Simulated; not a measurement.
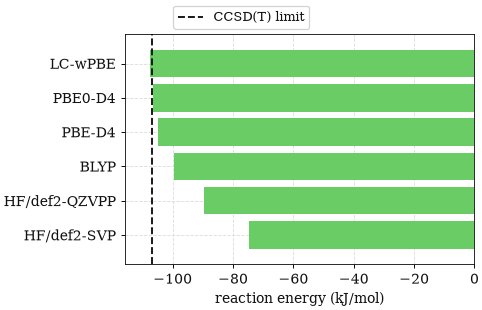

Electronic reaction energy of CH₆AlGa ([AlH2][CH2][GaH2]) + CH₃Cl₂InO (C[O][In]([Cl])[Cl]) → C₂H₈AlGa ([CH3][AlH][CH2][GaH2]) + InHOCl₂ ([OH][In]([Cl])[Cl]) (SMILES in brackets) at several levels (functionals in def2-TZVPP unless a basis is named), isolated molecules at PBE0-D4 triple-zeta geometries, minima by their frequencies, no zero-point or thermal terms. The line is frozen-core CCSD(T) at the basis limit (MP2 extrapolated from triple and quadruple zeta, plus CCSD(T) less MP2 in a smaller set). No dispersion term is added to LC-wPBE and BLYP. The distance of HF/def2-SVP to the limit includes basis error. Core potentials past Kr.

### Which level comes closest to the line (CCSD(T) limit), and which misses most?

Closest LC-wPBE (−107.4 kJ/mol), against −106.9 kJ/mol; farthest HF/def2-SVP (−74.8 kJ/mol).

### What range do the values span, the line included?

From −107.4 kJ/mol (LC-wPBE) to −74.8 kJ/mol (HF/def2-SVP).

Known limits of this run: no scalar relativity up to krypton; outer-core shells are correlated without core-valence functions, which makes the correlated values less sure; spin-orbit coupling is left out, and with In it can shift these values; one conformer of each flexible molecule.
